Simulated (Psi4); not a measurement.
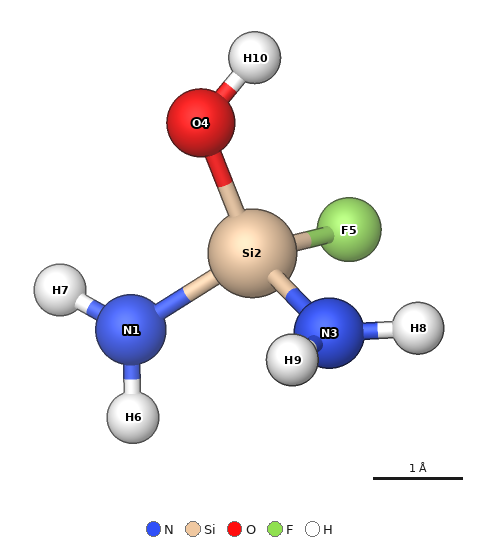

Figure 1. The input geometry (ball-and-stick view, seen at a tilt; atoms are numbered from 1 in the order of the input). Bond lengths as drawn: F–Si 1.60 Å, H–N 1.00 to 1.01 Å, H–O 0.96 Å, N–Si 1.68 to 1.69 Å and O–Si 1.64 Å.

**SiN2H5OF: single-point calculation**

SiN2H5OF, SMILES N[Si](N)(O)F, computed with MP2/def2-TZVP, RHF (Psi4 1.11).

The geometry comes from this level: PBE0-D4/def2-TZVP.

Input file (run.py):
```python
import psi4

psi4.set_memory('1600 MB')
psi4.set_num_threads(1)
psi4.core.set_output_file('run.log', False)

m = psi4.geometry("""
0 1
N     -0.415800     1.495400    -0.024800
Si     0.063400    -0.096400    -0.298300
N     -0.488700    -1.065100     0.977800
O      1.671000     0.022600    -0.585100
F     -0.553900    -0.827100    -1.586600
H     -1.328300     1.723100     0.327300
H      0.046600     2.272000    -0.464100
H     -0.741200    -2.027100     0.831100
H     -0.238900    -0.873700     1.932500
H      2.068800    -0.674900    -1.106900
units angstrom
symmetry c1
""")

psi4.set_options({
    'basis': 'def2-TZVP',
    'scf_type': 'df',
    'num_frozen_docc': 9,
    'damping_percentage': 30,
})

energy_value, wavefunction = psi4.energy("mp2", return_wfn=True)
print('E =', round(energy_value, 9))
```

Launch command:
```bash
python run.py
```

Log:
```
=> Loading Basis Set <=

    Name: DEF2-TZVP
    Role: ORBITAL
    Keyword: BASIS

         ---------------------------------------------------------
                                   SCF
                              RHF Reference
                        1 Threads,   1525 MiB Core
         ---------------------------------------------------------

  ==> Geometry <==

    Molecular point group: c1
    Full point group: C1

    Geometry (in Angstrom), charge = 0, multiplicity = 1:

       Center              X                  Y                   Z               Mass
    ------------   -----------------  -----------------  -----------------  -----------------
         N           -0.469101106170     1.616222817441     0.318584967945    14.003074004430
         SI           0.010098893830     0.024422817441     0.045084967945    27.976926534650
         N           -0.542001106170    -0.944277182559     1.321184967945    14.003074004430
         O            1.617698893830     0.143422817441    -0.241715032055    15.994914619570
         F           -0.607201106170    -0.706277182559    -1.243215032055    18.998403162730
         H           -1.381601106170     1.843922817441     0.670684967945     1.007825032230
         H           -0.006701106170     2.392822817441    -0.120715032055     1.007825032230
         H           -0.794501106170    -1.906277182559     1.174484967945     1.007825032230
         H           -0.292201106170    -0.752877182559     2.275884967945     1.007825032230
         H            2.015498893830    -0.554077182559    -0.763515032055     1.007825032230

  Running in c1 symmetry.

  Rotational constants: A =      0.13658  B =      0.13106  C =      0.11501 [cm^-1]
  Rotational constants: A =   4094.47917  B =   3929.05103  C =   3448.04891 [MHz]
  Nuclear repulsion =  266.084717524050177

  Charge       = 0
  Multiplicity = 1
  Electrons    = 50
  Nalpha       = 25
  Nbeta        = 25

  ==> Algorithm <==

  SCF Algorithm Type is DF.
  DIIS enabled.
  MOM disabled.
  Fractional occupation disabled.
  Guess Type is SAD.
  Energy threshold   = 1.00e-08
  Density threshold  = 1.00e-08
  Integral threshold = 1.00e-12

  ==> Primary Basis <==

  Basis Set: DEF2-TZVP
    Blend: DEF2-TZVP
    Number of shells: 77
    Number of basis functions: 191
    Number of Cartesian functions: 216
    Spherical Harmonics?: true
    Max angular momentum: 3

   => Loading Basis Set <=

    Name: (DEF2-TZVP AUX)
    Role: JKFIT
    Keyword: DF_BASIS_SCF

  ==> Integral Setup <==

  DFHelper Memory: AOs need 0.149 GiB; user supplied 1.118 GiB.
  SCF_SUBTYPE=INCORE selected. In-core MEM_DF algorithm will be used.
  Using in-core AOs.

  ==> MemDFJK: Density-Fitted J/K Matrices <==

    J tasked:                   Yes
    K tasked:                   Yes
    wK tasked:                   No
    Memory [MiB]:              1144
    Algorithm:                 Core
    Schwarz Cutoff:           1E-12
    Mask sparsity (%):       2.2532
    Fitting Condition:        1E-10

   => Auxiliary Basis Set <=

  Basis Set: (DEF2-TZVP AUX)
    Blend: DEF2-UNIVERSAL-JKFIT
    Number of shells: 168
    Number of basis functions: 526
    Number of Cartesian functions: 627
    Spherical Harmonics?: true
    Max angular momentum: 4

  Minimum eigenvalue in the overlap matrix is 1.6090086211E-03.
  Reciprocal condition number of the overlap matrix is 2.4695431977E-04.
    Using symmetric orthogonalization.

  ==> Pre-Iterations <==

  SCF Guess: Superposition of Atomic Densities via on-the-fly atomic UHF (no occupation information).

   -------------------------
    Irrep   Nso     Nmo
   -------------------------
     A        191     191
   -------------------------
    Total     191     191
   -------------------------

  ==> Iterations <==

                           Total Energy        Delta E     RMS |[F,P]|

   @DF-RHF iter SAD:  -574.26356934312992   -5.74264e+02   0.00000e+00
   @DF-RHF iter   1:  -575.15541624786670   -8.91847e-01   4.10555e-03 ADIIS/DIIS
   @DF-RHF iter   2:  -575.33289333539710   -1.77477e-01   2.29426e-03 ADIIS/DIIS/DAMP=30%
   @DF-RHF iter   3:  -574.82875140984379    5.04142e-01   4.42364e-04 ADIIS/DIIS/DAMP=30%
   @DF-RHF iter   4:  -575.31971474537727   -4.90963e-01   4.54840e-04 ADIIS/DIIS/DAMP=30%
   @DF-RHF iter   5:  -575.32721496521981   -7.50022e-03   1.90325e-04 ADIIS/DIIS/DAMP=30%
   @DF-RHF iter   6:  -575.35571643920719   -2.85015e-02   7.25495e-05 DIIS/DAMP=30%
   @DF-RHF iter   7:  -575.38534943850004   -2.96330e-02   4.64432e-05 DIIS/DAMP=30%
   @DF-RHF iter   8:  -575.39204436216721   -6.69492e-03   2.69182e-05 DIIS/DAMP=30%
   @DF-RHF iter   9:  -575.39358080109173   -1.53644e-03   1.11688e-05 DIIS/DAMP=30%
   @DF-RHF iter  10:  -575.39627952703313   -2.69873e-03   4.01760e-06 DIIS/DAMP=30%
   @DF-RHF iter  11:  -575.39805992653237   -1.78040e-03   1.87856e-06 DIIS/DAMP=30%
   @DF-RHF iter  12:  -575.39851287955321   -4.52953e-04   5.89957e-07 DIIS/DAMP=30%
   @DF-RHF iter  13:  -575.39885086643676   -3.37987e-04   2.74386e-07 DIIS/DAMP=30%
   @DF-RHF iter  14:  -575.39891544212833   -6.45757e-05   4.86314e-08 DIIS/DAMP=30%
   @DF-RHF iter  15:  -575.39897116599070   -5.57239e-05   3.34022e-08 DIIS/DAMP=30%
   @DF-RHF iter  16:  -575.39897974031737   -8.57433e-06   3.48625e-08 DIIS/DAMP=30%
   @DF-RHF iter  17:  -575.39898791225460   -8.17194e-06   5.67836e-08 DIIS/DAMP=30%
   @DF-RHF iter  18:  -575.39898160657276    6.30568e-06   5.32902e-08 DIIS/DAMP=30%
   @DF-RHF iter  19:  -575.39899492394181   -1.33174e-05   9.63793e-08 DIIS/DAMP=30%
   @DF-RHF iter  20:  -575.39898077812143    1.41458e-05   8.22886e-08 DIIS/DAMP=30%
   @DF-RHF iter  21:  -575.39897341196490    7.36616e-06   5.46677e-08 DIIS/DAMP=30%
   @DF-RHF iter  22:  -575.39897116483553    2.24713e-06   3.11978e-08 DIIS/DAMP=30%
   @DF-RHF iter  23:  -575.39897932994120   -8.16511e-06   2.96722e-08 DIIS/DAMP=30%
   @DF-RHF iter  24:  -575.39897907102306    2.58918e-07   2.36903e-08 DIIS/DAMP=30%
   @DF-RHF iter  25:  -575.39898715736160   -8.08634e-06   1.86310e-08 DIIS/DAMP=30%
   @DF-RHF iter  26:  -575.39898712475781    3.26038e-08   3.52679e-08 DIIS/DAMP=30%
   @DF-RHF iter  27:  -575.39896853033656    1.85944e-05   3.12464e-08 DIIS/DAMP=30%
   @DF-RHF iter  28:  -575.39898517532492   -1.66450e-05   1.54484e-08 DIIS/DAMP=30%
   @DF-RHF iter  29:  -575.39898443549373    7.39831e-07   6.07781e-09 DIIS/DAMP=30%
   @DF-RHF iter  30:  -575.39898276256201    1.67293e-06   5.54510e-09 DIIS/DAMP=30%
   @DF-RHF iter  31:  -575.39898310805654   -3.45495e-07   5.24694e-09 DIIS/DAMP=30%
   @DF-RHF iter  32:  -575.39898272421283    3.83844e-07   4.99382e-09 DIIS/DAMP=30%
   @DF-RHF iter  33:  -575.39898237335592    3.50857e-07   4.78801e-09 DIIS/DAMP=30%
   @DF-RHF iter  34:  -575.39898229661799    7.67379e-08   4.82630e-09 DIIS/DAMP=30%
   @DF-RHF iter  35:  -575.39898233419012   -3.75721e-08   4.92729e-09 DIIS/DAMP=30%
   @DF-RHF iter  36:  -575.39898236697911   -3.27890e-08   4.96962e-09 DIIS/DAMP=30%
   @DF-RHF iter  37:  -575.39898236839610   -1.41699e-09   4.88234e-09 DIIS/DAMP=30%
  Energy and wave function converged.

  ==> Post-Iterations <==

    Orbital Energies [Eh]
    ---------------------

    Doubly Occupied:

       1A    -68.812640     2A    -26.265088     3A    -20.551044
       4A    -15.533701     5A    -15.531919     6A     -6.151879
       7A     -4.261078     8A     -4.260170     9A     -4.259909
      10A     -1.568515    11A     -1.340021    12A     -1.150189
      13A     -1.125372    14A     -0.764200    15A     -0.709687
      16A     -0.675661    17A     -0.668395    18A     -0.652379
      19A     -0.637243    20A     -0.614173    21A     -0.576735
      22A     -0.546812    23A     -0.518195    24A     -0.421526
      25A     -0.419566

    Virtual:

      26A      0.124651    27A      0.159076    28A      0.162132
      29A      0.194571    30A      0.197380    31A      0.234430
      32A      0.254280    33A      0.271399    34A      0.307372
      35A      0.368671    36A      0.387369    37A      0.405030
      38A      0.434447    39A      0.459219    40A      0.468124
      41A      0.500538    42A      0.517305    43A      0.558519
      44A      0.586436    45A      0.597055    46A      0.625400
      47A      0.629953    48A      0.654310    49A      0.672503
      50A      0.679038    51A      0.692705    52A      0.705584
      53A      0.729525    54A      0.740643    55A      0.755929
      56A      0.787440    57A      0.824730    58A      0.852586
      59A      0.896715    60A      0.917453    61A      0.938839
      62A      0.954510    63A      0.968221    64A      1.150233
      65A      1.179302    66A      1.221867    67A      1.229823
      68A      1.258351    69A      1.271666    70A      1.323052
      71A      1.340808    72A      1.364906    73A      1.403022
      74A      1.419396    75A      1.456265    76A      1.487446
      77A      1.529130    78A      1.584058    79A      1.623856
      80A      1.640555    81A      1.659081    82A      1.692606
      83A      1.788462    84A      1.798876    85A      1.824742
      86A      1.844345    87A      1.884112    88A      1.899990
      89A      1.922777    90A      1.943654    91A      1.990150
      92A      1.998764    93A      2.015814    94A      2.057058
      95A      2.157391    96A      2.201356    97A      2.204547
      98A      2.209679    99A      2.284937   100A      2.299572
     101A      2.328129   102A      2.388707   103A      2.421873
     104A      2.487098   105A      2.512526   106A      2.580186
     107A      2.639489   108A      2.670226   109A      2.698877
     110A      2.726216   111A      2.758732   112A      2.775795
     113A      2.804085   114A      2.843317   115A      2.844980
     116A      2.935867   117A      2.947584   118A      2.962993
     119A      3.022053   120A      3.029945   121A      3.126493
     122A      3.148043   123A      3.222082   124A      3.292478
     125A      3.407131   126A      3.460095   127A      3.636810
     128A      3.653002   129A      3.682491   130A      3.841463
     131A      3.882068   132A      3.908347   133A      4.204271
     134A      4.262955   135A      4.458937   136A      4.511333
     137A      4.548489   138A      4.578029   139A      4.629097
     140A      4.694812   141A      4.725226   142A      4.745755
     143A      4.772675   144A      4.859023   145A      4.924055
     146A      5.099024   147A      5.119970   148A      5.191093
     149A      5.285823   150A      5.295519   151A      5.335232
     152A      5.459574   153A      5.497564   154A      5.506189
     155A      5.540474   156A      5.629464   157A      5.649106
     158A      5.704366   159A      5.715281   160A      5.737353
     161A      5.753938   162A      5.909759   163A      5.957350
     164A      6.143838   165A      6.163305   166A      6.743097
     167A      6.939038   168A      6.955410   169A      7.066261
     170A      7.135512   171A      7.197992   172A      7.268042
     173A      7.409745   174A      7.424206   175A      7.433464
     176A      7.445685   177A      7.475455   178A      7.530432
     179A      7.591563   180A      7.665811   181A      7.861449
     182A      8.996813   183A      9.002565   184A      9.255379
     185A      9.281182   186A      9.438617   187A     12.753654
     188A     33.047121   189A     33.111980   190A     45.080379
     191A     58.785783

    Final Occupation by Irrep:
              A
    DOCC [    25 ]
    NA   [    25 ]
    NB   [    25 ]

  @DF-RHF Final Energy:  -575.39898236839610

   => Energetics <=

    Nuclear Repulsion Energy =            266.0847175240501770
    One-Electron Energy =               -1326.9351949493711800
    Two-Electron Energy =                 485.4514950569249550
    Total Energy =                       -575.3989823683961049

Computation Completed

Properties will be evaluated at   0.000000,   0.000000,   0.000000 [a0]

Properties computed using the SCF density matrix

 Multipole Moments:

 ------------------------------------------------------------------------------------
     Multipole            Electronic (a.u.)      Nuclear  (a.u.)        Total (a.u.)
 ------------------------------------------------------------------------------------

 L = 1.  Multiply by 2.5417464519 to convert [e a0] to [Debye]
 Dipole X            :         -0.1452826            0.1529633            0.0076807
 Dipole Y            :         -1.7679671            1.6250527           -0.1429143
 Dipole Z            :         -3.7744691            4.2022754            0.4278064
 Magnitude           :                                                    0.4511117

 ------------------------------------------------------------------------------------

	total time  =          5 seconds =       0.08 minutes

  //>>>>>>>>>>>>>>>>>>>>>>>>>>>>>>>>>>>//
  //               DFMP2               //
  //<<<<<<<<<<<<<<<<<<<<<<<<<<<<<<<<<<<//

   => Loading Basis Set <=

    Name: (DEF2-TZVP AUX)
    Role: RIFIT
    Keyword: DF_BASIS_MP2

	 --------------------------------------------------------
	                          DF-MP2
	      2nd-Order Density-Fitted Moller-Plesset Theory
	              RMP2 Wavefunction,   1 Threads

	 --------------------------------------------------------

   => Auxiliary Basis Set <=

  Basis Set: (DEF2-TZVP AUX)
    Blend: DEF2-TZVP-RI
    Number of shells: 152
    Number of basis functions: 492
    Number of Cartesian functions: 606
    Spherical Harmonics?: true
    Max angular momentum: 4

	 --------------------------------------------------------
	                 NBF =   191, NAUX =   492
	 --------------------------------------------------------
	   CLASS    FOCC     OCC    AOCC    AVIR     VIR    FVIR
	   PAIRS       9      25      16     166     166       0
	 --------------------------------------------------------

	-----------------------------------------------------------
	 ==================> DF-MP2 Energies <====================
	-----------------------------------------------------------
	 Reference Energy          =    -575.3989823683961049 [Eh]
	 Singles Energy            =      -0.0000000000000000 [Eh]
	 Same-Spin Energy          =      -0.2577606696058021 [Eh]
	 Opposite-Spin Energy      =      -0.7586785965721760 [Eh]
	 Correlation Energy        =      -1.0164392661779780 [Eh]
	 Total Energy              =    -576.4154216345740451 [Eh]
	-----------------------------------------------------------
	 ================> DF-SCS-MP2 Energies <==================
	-----------------------------------------------------------
	 SCS Same-Spin Scale       =       0.3333333333333333 [-]
	 SCS Opposite-Spin Scale   =       1.2000000000000000 [-]
	 SCS Same-Spin Energy      =      -0.0859202232019340 [Eh]
	 SCS Opposite-Spin Energy  =      -0.9104143158866111 [Eh]
	 SCS Correlation Energy    =      -0.9963345390885452 [Eh]
	 SCS Total Energy          =    -576.3953169074846983 [Eh]
	-----------------------------------------------------------

	total time  =          1 seconds =       0.02 minutes
```

Standard output:
```
E = -576.415421635
```

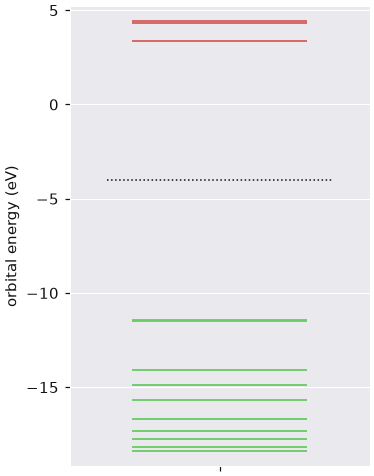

Figure 2. Orbital energies near the frontier (SCF reference); the dotted line parts filled from empty levels, and levels within 0.02 eV of each other stand side by side. Highest filled −11.42 eV, lowest empty 3.39 eV, 14.81 eV apart.

Results in brief:

| quantity | value |
| --- | --- |
| outcome | converged |
| total energy | −576.415422 hartree |
| SCF energy | −575.398982 hartree |
| MP2 energy | −576.415422 hartree |
| correlation energy | −1.016439 hartree |
| basis functions | 191 |
| HOMO of the SCF reference | −11.42 eV |
| LUMO of the SCF reference | 3.39 eV |
| hardware | 1 thread of Intel Xeon (Sapphire Rapids), 16 GiB of memory available, shared host |
| wall time | 6.3 s |
| peak memory | 0.38 GiB |
